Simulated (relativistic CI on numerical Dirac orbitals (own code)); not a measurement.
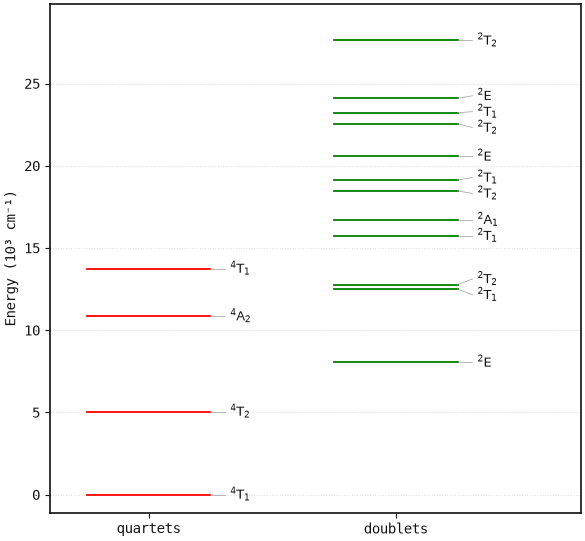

Terms of a d⁷ ion in a cubic field. Parametric ligand-field model of a d shell (Racah B and C, crystal field, no spin-orbit coupling), computed by exact diagonalisation.

### Estimate 10Dq, B and C, and say whether the site is octahedral or tetrahedral.

Octahedral, |10Dq| = 5,800 cm⁻¹, B = 630 cm⁻¹, C = 3,050 cm⁻¹. The ground term is ⁴T₁, high spin, with 2.1 electrons in the e pair. Lowest spin-allowed bands: ⁴T₂ at 5,040 cm⁻¹, ⁴A₂ at 10,800 cm⁻¹ and ⁴T₁ at 13,700 cm⁻¹. Lowest spin-forbidden terms: ²E at 8,040 cm⁻¹ and ²T₁ at 12,500 cm⁻¹.
